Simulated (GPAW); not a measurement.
# zinc-blende (GaP)₁₋ₓ(InP)ₓ at x = 0.5: the P K absorption edge

Aim: the P K edge in zinc-blende (GaP)₁₋ₓ(InP)ₓ at x = 0.5, one member of a composition series.

Program: GPAW 26.7.0. Level of theory: X-ray absorption from dipole matrix elements to empty bands, plane-wave PAW LDA. Results are calculated unless marked as measured.

### Step 1. Starting point

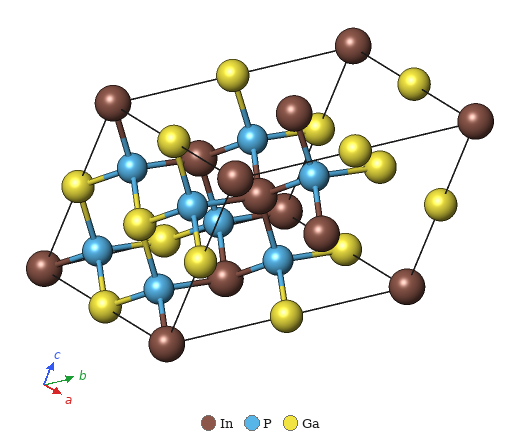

Start, viewed slightly off an axis; indium brown, phosphorus blue, gallium yellow. Bonds to atoms that aren't drawn are left out. Some periodic images of atoms are drawn too.

The cell holds 16 atoms: 4 In, 8 P and 4 Ga. Its edges and angles: a = 8.004 Å, b = 8.004 Å, c = 8.004 Å, α = 60.0°, β = 60.0°, γ = 60.0°. 16-atom zinc-blende cell, 4 of 8 Ga sites taken by In at random, lattice constants typed for the ends and interpolated (Vegard).

### Step 2. Relaxation

The cell was built by hand, so its atoms are relaxed first: near-edge features follow bond lengths closely.

relax.py

```python
import numpy as np
from ase import Atoms
from ase.parallel import parprint, paropen
from gpaw import GPAW, PW, FermiDirac, Mixer, MixerDif, setup_paths
from ase.optimize import BFGS

atoms = Atoms('InPGaPGaPInPGaPGaPInPInP',
    cell=[[0, 5.66, 5.66],
     [5.66, 0, 5.66],
     [5.66, 5.66, 0]],
    scaled_positions=[[0.999144, 0.001706, 0.003795],
     [0.122967, 0.125653, 0.123665],
     [0.000122, 0.999422, 0.501227],
     [0.123946, 0.126638, 0.624855],
     [0.998509, 0.502298, 0.99784],
     [0.128323, 0.626572, 0.1256],
     [0.001487, 0.503875, 0.497236],
     [0.124715, 0.62655, 0.625281],
     [0.500475, 0.999952, 0.00218],
     [0.626811, 0.124381, 0.123496],
     [0.501587, 0.00127, 0.500258],
     [0.622362, 0.123841, 0.622578],
     [0.501705, 0.501292, 0.998107],
     [0.62352, 0.622183, 0.123745],
     [0.500553, 0.500198, 0.498051],
     [0.623787, 0.627248, 0.629338]],
    pbc=True)
atoms.calc = GPAW(legacy_gpaw=True, mode=PW(400, force_complex_dtype=True), xc='LDA', setups={},
    kpts={'size': (3, 3, 3), 'gamma': True}, occupations=FermiDirac(0.08),
    charge=0, mixer=Mixer(0.1, 5, 50), maxiter=150,
    convergence={'density': 0.0001, 'eigenstates': 1e-6}, txt='relax.txt')
steps = []
opt = BFGS(atoms, logfile='-')
opt.attach(lambda: steps.append([atoms.get_potential_energy(), float(np.linalg.norm(atoms.get_forces(), axis=1).max())]))
done = opt.run(fmax=0.05, steps=30)
out = dict(done=bool(done), steps=steps, frac=atoms.get_scaled_positions().tolist())
import json
with paropen('out.json', 'w') as f:
    json.dump(out, f)
```

The run is started by

```
OMP_NUM_THREADS=1 mpirun -n 4 gpaw python relax.py
```

Numbers of over 12 decimals in the logs are rounded to 6 here.

Output:

```text
Input parameters:
  convergence: {density: 0.0001,
                eigenstates: 1e-06}
  kpts: {gamma: True,
         size: (3, 3, 3)}
  maxiter: 150
  mixer: {backend: pulay,
          beta: 0.1,
          method: separate,
          nmaxold: 5,
          weight: 50}
  mode: {ecut: 400.0,
         force_complex_dtype: True,
         name: pw}
  occupations: {fixmagmom: False,
                name: fermi-dirac,
[...]
Forces in eV/Ang:
[...]
14 In   -0.00454   -0.00906   -0.00900
 15 P    -0.01254   -0.00349   -0.01222
Step     Time          Energy          fmax
BFGS:    0 02:05:26      -79.296946        1.813609
BFGS:    1 02:06:20      -79.533829        1.425806
BFGS:    2 02:07:26      -79.949139        0.226947
BFGS:    3 02:08:08      -79.953820        0.185037
BFGS:    4 02:08:51      -79.958309        0.080689
BFGS:    5 02:09:39      -79.959536        0.044565
[key lines of the parts left out:]
Converged after 8 iterations.
Dipole moment: (-25.651112, -23.553387, -25.843987) |e|*Ang
Free energy:    -79.959536
Fermi level: 5.14763
```

Elapsed: 5.9 min, on 4 MPI ranks of Arm Neoverse N1, shared host; peak memory 0.35 GiB.

In 5 steps the energy fell by 663 meV (energies extrapolated to zero smearing) and the largest force to 0.045 eV/Å. Atom 14 (P; the text counts from 1, the script from 0) is among those that moved most, by 0.13 Å.

### Step 3. The field without a hole

The ground state comes first: it tells whether the system has a gap, which decides how the excited electron is treated.

scf.py

```python
import numpy as np
from ase import Atoms
from ase.parallel import parprint, paropen
from gpaw import GPAW, PW, FermiDirac, Mixer, MixerDif, setup_paths
from gpaw.test import gen
setup_paths.insert(0, '.')
gen('P', name='nch1s', xcname='LDA', corehole=(1, 0, 0), write_xml=True)
from gpaw.mpi import world
world.barrier()

atoms = Atoms('InPGaPGaPInPGaPGaPInPInP',
    cell=[[0, 5.66, 5.66],
     [5.66, 0, 5.66],
     [5.66, 5.66, 0]],
    scaled_positions=[[0.0002499, 0.0017467, 0.0000484],
     [0.1291404, 0.1310231, 0.1297558],
     [0.9995827, 0.0009202, 0.5006734],
     [0.1333683, 0.1175627, 0.6158128],
     [0.9996619, 0.5021678, 0.999583],
     [0.1207348, 0.6210619, 0.1195386],
     [0.0007764, 0.5014983, 0.4996853],
     [0.1164723, 0.6352921, 0.6340759],
     [0.4999755, 0.9996421, 0.0003872],
     [0.6159686, 0.1153334, 0.1342301],
     [0.4986573, 0.0009469, 0.4995353],
     [0.6287406, 0.1121951, 0.6295035],
     [0.5011259, 0.4990516, 0.9995351],
     [0.6342282, 0.6341222, 0.1155665],
     [0.5007901, 0.4997942, 0.4998184],
     [0.6205695, 0.6407608, 0.6194816]],
    pbc=True)
atoms.calc = calc = GPAW(legacy_gpaw=True, mode=PW(400, force_complex_dtype=True), xc='LDA', setups={3: 'nch1s'},
    kpts={'size': (4, 4, 4), 'gamma': True}, occupations=FermiDirac(0.05),
    charge=0, mixer=Mixer(0.1, 5, 50), maxiter=150,
    convergence={'density': 0.0001, 'eigenstates': 1e-6}, txt='scf.txt')
energy = atoms.get_potential_energy() + calc.get_reference_energy()
ef = calc.get_fermi_level()
out = dict(energy=energy, fermi=ef, forces=atoms.get_forces().tolist())
parprint(f'all-electron energy {energy:.4f} eV, Fermi level {ef:.4f} eV')
ev = np.array([[calc.get_eigenvalues(k, s) for k in range(len(calc.get_ibz_k_points()))] for s in range(calc.get_number_of_spins())])
out['homo'], out['lumo'], out['counts'] = ev[ev < ef].max(), ev[ev > ef].min(), sorted(set((ev < ef).sum((0, 2)).tolist()))
out['filled'] = (ev[:, 0] < ef).sum(1).tolist()
import json
with paropen('out.json', 'w') as f:
    json.dump(out, f)
```

The run is started by

```
OMP_NUM_THREADS=1 mpirun -n 4 gpaw python scf.py
```

Output:

```text
Input parameters:
  convergence: {density: 0.0001,
                eigenstates: 1e-06}
  kpts: {gamma: True,
         size: (4, 4, 4)}
  maxiter: 150
  mixer: {backend: pulay,
          beta: 0.1,
          method: separate,
          nmaxold: 5,
          weight: 50}
  mode: {ecut: 400.0,
         force_complex_dtype: True,
         name: pw}
  occupations: {fixmagmom: False,
                name: fermi-dirac,
                width: 0.05}
  setups: {3: nch1s}

Initialize ...

[... PAW data sets ...]

Reference energy: -924750.232560  # eV

Spin-paired calculation

[... convergence settings ...]
Symmetries present (total): 1
  [... symmetry matrices ...]

64 k-points: 4 x 4 x 4 Monkhorst-Pack grid + [1/8,1/8,1/8]
36 k-points in the irreducible part of the Brillouin zone
       k-points in crystal coordinates                weights
   0:     0.00000000    0.00000000    0.00000000          1/64
   1:     0.00000000    0.00000000    0.25000000          2/64
   2:     0.00000000    0.00000000    0.50000000          1/64
   3:     0.00000000    0.25000000   -0.25000000          2/64
   4:     0.00000000    0.25000000    0.00000000          2/64
   5:     0.00000000    0.25000000    0.25000000          2/64
   6:     0.00000000    0.25000000    0.50000000          2/64
   7:     0.00000000    0.50000000    0.00000000          1/64
   8:     0.00000000    0.50000000    0.25000000          2/64
   9:     0.00000000    0.50000000    0.50000000          1/64
          ...
  35:     0.50000000    0.50000000    0.50000000          1/64

Wave functions: Plane wave expansion
  Cutoff energy: 400.000 eV
  Number of coefficients (min, max): 6526, 6620
  Pulay-stress correction: 0.000000 eV/Ang^3 (de/decut=0.000000)
  Using FFTW library
  Wavefunction extrapolation:
    Improved wavefunction reuse through dual PAW basis

Occupation numbers: Fermi-Dirac:
  width: 0.0500  # eV

Eigensolver
   Davidson(niter=2)

Densities:
  Coarse grid: 40*40*40 grid
  Fine grid: 80*80*80 grid
  Total Charge: 0.000000

Density mixing:
  Method: separate
  Backend: pulay
  Linear mixing parameter: 0.1
  old densities: 5
  Width of damping distribution: 1.1
  Damping of long wavelength oscillations: 50

[... Hamiltonian set-up ...]
Number of atoms: 16
Number of atomic orbitals: 84
Number of bands in calculation: 67
Number of valence electrons: 104
Bands to converge: occupied

... initialized

Initializing position-dependent things.

Density initialized from atomic densities
Creating initial wave functions:
  67 bands from LCAO basis set

                                   Ga

                             P
                   GP  Ga        In
                        In
                      P

             P             P
                 Ga
                  P    In
                    P

            P

       In

Atomic positions and initial magnetic moments

Positions:
   0 In     0.010160    0.001688    0.011301    ( 0.0000,  0.0000,  0.0000)
   1 P      1.476009    1.465352    1.472525    ( 0.0000,  0.0000,  0.0000)
   2 Ga     2.839020    8.491450    5.662846    ( 0.0000,  0.0000,  0.0000)
   3 P      4.150905    4.240365    1.420269    ( 0.0000,  0.0000,  0.0000)
   4 Ga     8.499910   11.315726    8.500356    ( 0.0000,  0.0000,  0.0000)
   5 P      4.191799    1.359947    4.198569    ( 0.0000,  0.0000,  0.0000)
   6 In     5.666699    2.832613    2.842875    ( 0.0000,  0.0000,  0.0000)
[...]
13 P      4.243238    4.243838    7.178863    ( 0.0000,  0.0000,  0.0000)
  14 In     5.657807    5.663444    5.663307    ( 0.0000,  0.0000,  0.0000)
  15 P      7.132972    7.018689    7.139129    ( 0.0000,  0.0000,  0.0000)

Unit cell:
           periodic     x           y           z      points  spacing
  1. axis:    yes    0.000000    5.660000    5.660000    40     0.1634
  2. axis:    yes    5.660000    0.000000    5.660000    40     0.1634
  3. axis:    yes    5.660000    5.660000    0.000000    40     0.1634

  Lengths:   8.004449   8.004449   8.004449
  Angles:   60.000000  60.000000  60.000000

Effective grid spacing dv^(1/3) = 0.1783

iter:   1   -82.380049
iter:   2   -81.579487   -1.63  -1.01
iter:   3   -80.216975   -1.47  -1.08
iter:   4   -80.135043   -2.93  -1.46
iter:   5   -80.118731   -2.53  -1.57
iter:   6   -80.099130c  -2.65  -2.13
iter:   7   -80.070245c  -3.53  -2.14
iter:   8   -80.069431c  -4.46  -2.64
iter:   9   -80.069519c  -4.56  -2.79
iter:  10   -80.068878c  -4.73  -2.98
iter:  11   -80.068804c  -6.07c -3.33
iter:  12   -80.068836c  -5.62  -3.60
iter:  13   -80.068774c  -6.02c -3.52
iter:  14   -80.068771c  -7.09c -3.97
iter:  15   -80.068771c  -7.49c -4.15c

Converged after 15 iterations.

Dipole moment: (-25.679059, -23.582278, -25.871864) |e|*Ang

Energy contributions relative to reference atoms: (reference = -924750.232560)

Kinetic:       +167.360997
Potential:     -151.577488
External:        +0.000000
XC:             -97.045418
Entropy (-ST):   -0.000034
Local:           +1.193155
SIC:             +0.000000
--------------------------
Free energy:    -80.068788
Extrapolated:   -80.068771

Showing only first 2 kpts
 Kpt  Band  Eigenvalues  Occupancy
  0    50      4.73778    1.99916
  0    51      4.75071    1.99891
  0    52      5.45891    0.00258
  0    53      5.82315    0.00000

  1    50      4.51093    1.99999
  1    51      4.54718    1.99998
  1    52      6.09168    0.00000
  1    53      6.31829    0.00000

Fermi level: 5.12633

Gap: 0.708 eV
Transition (v -> c):
  (s=0, k=0, n=51, [0.00, 0.00, 0.00]) -> (s=0, k=0, n=52, [0.00, 0.00, 0.00])
No difference between direct/indirect transitions

Forces in eV/Ang:
  0 In    0.01493    0.00599    0.01128
  1 P    -0.02850   -0.01998   -0.02527
  2 Ga   -0.00955   -0.01285    0.00174
  3 P     0.01085    0.00746   -0.00934
  4 Ga   -0.03494   -0.00595   -0.03168
  5 P     0.02192    0.00796    0.02310
  6 In   -0.00067    0.02017   -0.00089
[...]
13 P     0.00674   -0.00070   -0.01255
 14 In   -0.01153   -0.01226   -0.01732
 15 P    -0.01255    0.00386   -0.01830
Scalar-relativistic atomic LDA calculation for P (Phosphorus, Z=15)
Core hole in 1s state (1s occupation: 2.0)
450 radial gridpoints.
|------------------------------------------------|
|------------------------------------------------|
[... the atom generator's iteration count ...]

Energy contributions:
-------------------------
Kinetic:     +341.479749
XC:           -21.839194
Potential:   -660.402537
-------------------------
Total:       -340.761981

state      eigenvalue         ekin         rmax
-----------------------------------------------
1s^2.0 :   -76.281580   106.327718        0.068
2s^2.0 :    -6.362337    15.621703        0.420
2p^6.0 :    -4.575935    14.804944        0.354
3s^2.0 :    -0.515028     2.181743        1.565
3p^3.0 :    -0.205646     1.462587        1.827
-----------------------------------------------
(units: Bohr and Hartree)

Generating PAW setup
Kinetic energy of the core from tauc = 333.550059
Cutoffs:
rc(s)=1.800
rc(p)=1.800
rc(d)=1.800
rc(vbar)=1.620
rc(comp)=1.800
rc(nct)=1.800

Kinetic energy of the core states: 332.728503
Charge: 0.0
Core electrons: 10.0
Valence electrons: 5.0
Pseudo-core charge: 0.181656
Shape function alpha=3.086
Pseudo-electron charge 5.454854
state    eigenvalue         norm
--------------------------------
3s(2) :    -0.515028     1.126397
*s    :     0.484972
3p(3) :    -0.205646     1.006802
*p    :     0.794354
*d    :     0.000000
--------------------------------

Diagonalizing with gridspacing h=0.050

state   all-electron     PAW
-------------------------------
3s:      -0.515028    -0.515337
3p:      -0.205646    -0.205904
*d:                    0.038554
*f:                    0.072541
-------------------------------
all-electron energy -924830.3013 eV, Fermi level 5.1263 eV
```

Run time: 3.5 min. Hardware: 4 MPI ranks; peak memory 0.41 GiB; 14 min of CPU time.

The mesh shows a gap of 0.71 eV. The excited electron is kept all the same, so that all members of the series, with or without a gap, are treated alike.

### Step 4. Reference energy of the cell

The photon energy needs a difference of total energies, so the cell and mesh of the coming hole run are first run without a hole.

scf.py: that of step 3 with these lines changed.

```diff
@@ -32,3 +32,3 @@
 atoms.calc = calc = GPAW(legacy_gpaw=True, mode=PW(400, force_complex_dtype=True), xc='LDA', setups={3: 'nch1s'},
-    kpts={'size': (4, 4, 4), 'gamma': True}, occupations=FermiDirac(0.05),
+    kpts={'size': (3, 3, 3), 'gamma': True}, occupations=FermiDirac(0.02),
     charge=0, mixer=Mixer(0.1, 5, 50), maxiter=150,
```

Output:

```text
Input parameters:
  convergence: {density: 0.0001,
                eigenstates: 1e-06}
  kpts: {gamma: True,
         size: (3, 3, 3)}
  maxiter: 150
  mixer: {backend: pulay,
          beta: 0.1,
          method: separate,
          nmaxold: 5,
          weight: 50}
  mode: {ecut: 400.0,
         force_complex_dtype: True,
         name: pw}
  occupations: {fixmagmom: False,
                name: fermi-dirac,
[...]
3s(2) :    -0.515028     1.126397
*s    :     0.484972
3p(3) :    -0.205646     1.006802
*p    :     0.794354
*d    :     0.000000
--------------------------------

Diagonalizing with gridspacing h=0.050

state   all-electron     PAW
-------------------------------
3s:      -0.515028    -0.515337
3p:      -0.205646    -0.205904
*d:                    0.038554
*f:                    0.072541
-------------------------------
all-electron energy -924830.1919 eV, Fermi level 5.1135 eV
[key lines of the parts left out:]
Converged after 15 iterations.
Dipole moment: (-25.648833, -23.550983, -25.841574) |e|*Ang
Free energy:    -79.959322
Fermi level: 5.11355
```

It took 97 s on 4 MPI ranks; peak memory 0.34 GiB; 6.4 min of CPU time.

Reference energy: -924830.192 eV with the cores included.

(Continued in part 2 of 3.)

[Banner, clock and machine lines of the logs are left out without a mark of their own.]

[Logs are printed without paths, hosts, clocks, repeated set-up lines and the standing remarks that a program may print on its own settings, such as how far it seeks lower states.]

[Hosts, paths, dates, database ids (printed as entryN), source tags and the programs' standing remarks are cut or masked in the printed files.]

[Lists of maxima count a maximum above −3 eV only where it reaches 4 % of the highest in the window and stands out from its surroundings by 2 % of it (1.5 % where it reaches 55 %); shoulders and weaker maxima are passed over, and of the rest the first, up to two pre-edge ones and the few strongest are named.]
